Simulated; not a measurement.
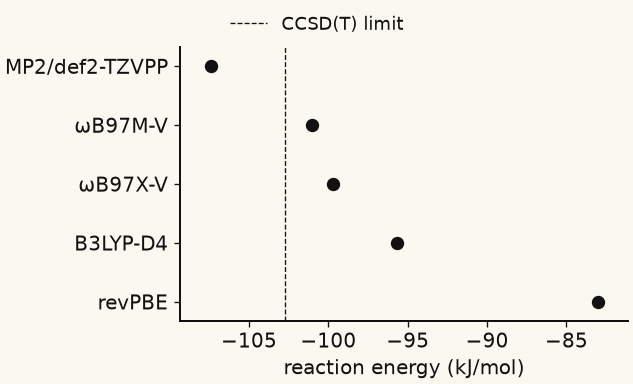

Electronic reaction energy of InBH₂OCl₂ ([OH][InH][B](Cl)Cl) + C₂H₇N (CCN) → InNH₄O ([NH2][InH][OH]) + C₂H₅BCl₂ (CCB(Cl)Cl) (SMILES in brackets) at several levels (functionals in def2-TZVPP unless a basis is named), isolated molecules at PBE0-D4 triple-zeta geometries, minima by their frequencies, no zero-point or thermal terms. The line is frozen-core CCSD(T) at the basis limit (MP2 extrapolated from triple and quadruple zeta, plus CCSD(T) less MP2 in a smaller set). No dispersion term is added to revPBE. The distance of MP2/def2-TZVPP to the limit includes basis error. Core potentials past Kr.

**What range do the values span, the line included?**

From −107.4 kJ/mol (MP2/def2-TZVPP) to −83.0 kJ/mol (revPBE).

**Which level comes closest to the line (CCSD(T) limit), and which misses most?**

Closest ωB97M-V (−101.0 kJ/mol), against −102.7 kJ/mol; farthest revPBE (−83.0 kJ/mol).

Known limits of this run: outer-core shells are correlated without core-valence functions, which makes the correlated values less sure; spin-orbit coupling is left out, and with In it can shift these values; one conformer of each flexible molecule.
